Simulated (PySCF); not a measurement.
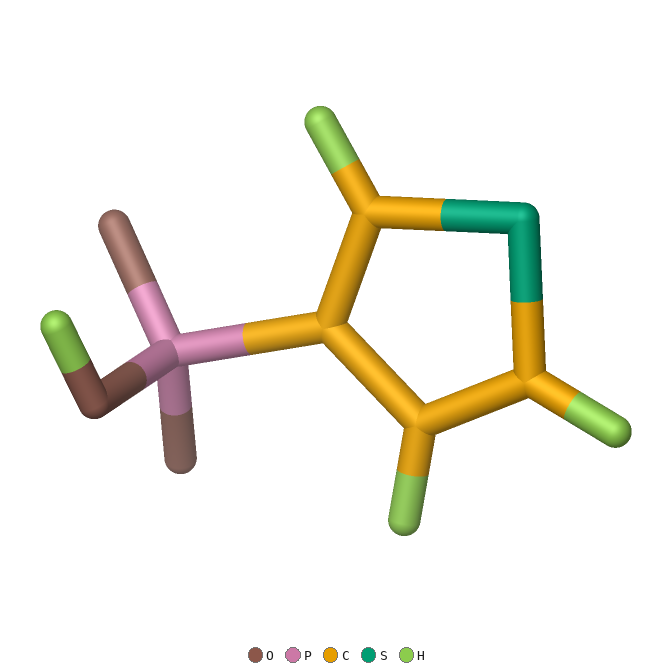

State: charge −1, singlet. The computed structure is the end point of a GFN2-xTB optimisation. No frequency run is at hand to confirm it as a minimum. Method: CAM-B3LYP/def2-SVPD, gas phase (PySCF 2.14.0).

Estimate the mean static polarisability.

101.3 bohr³.

Give the HOMO energy (Kohn–Sham orbital) at this level.

−4.36 eV.

The geometry is semi-empirical. Around P such bond lengths and angles can be off by a tenth of an ångström or more and by several degrees, and values that hang on the shape move with them.

Run time: the TDDFT CAM-B3LYP/def2-SVPD run behind this (13 atoms in its input) took 1.8 min (wall time) on one thread (processor not recorded).
